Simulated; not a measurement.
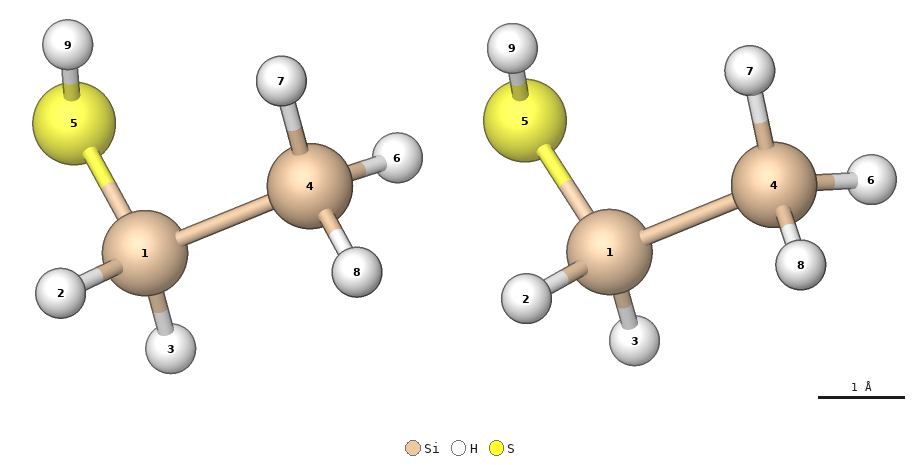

Two geometries of Si2H6S, drawn at one scale. One is the start of a relaxation, the other its converged end. The picture is a ball-and-stick view, seen at a tilt.

Level of theory: RKS PBE0-D4/def2-TZVP. Set-up: force threshold 0.005 eV/Å; at most 200 steps.

Which geometry has the lower energy?

The left one is the relaxed one. It is one of the separated products of a reaction. The energy falls by 2.37 kJ/mol in 10 accepted moves (11 points after the start). The largest force component goes from 0.31 to 0.0041 eV/Å. The line search rejected the trial step at point 5 of the run, counted from 0. The atom that moves furthest after the best rigid fit is H6 (0.31 Å). Largest moves by element: H 0.31 Å, S 0.13 Å, Si 0.06 Å. Some distances before and after: Si1–S5 2.169 → 2.146 Å, Si1–Si4 2.344 → 2.338 Å. Among the angles between lasting bonds that change: Si1–Si4–H8 107.6° → 111.3°, H2–Si1–S5 108.3° → 111.4°, Si4–Si1–S5 112.4° → 110.3°.

A run of the PBE0-D4/def2-TZVP relaxation behind this (9 atoms in its input) needed 21 s of wall time on 4 threads of Arm Neoverse V1. Command: `dft run in.yaml --threads 4 --pin off --events-out ev --progress --plain --max-ram 9574MiB`. The host was shared, and the program was a development build.
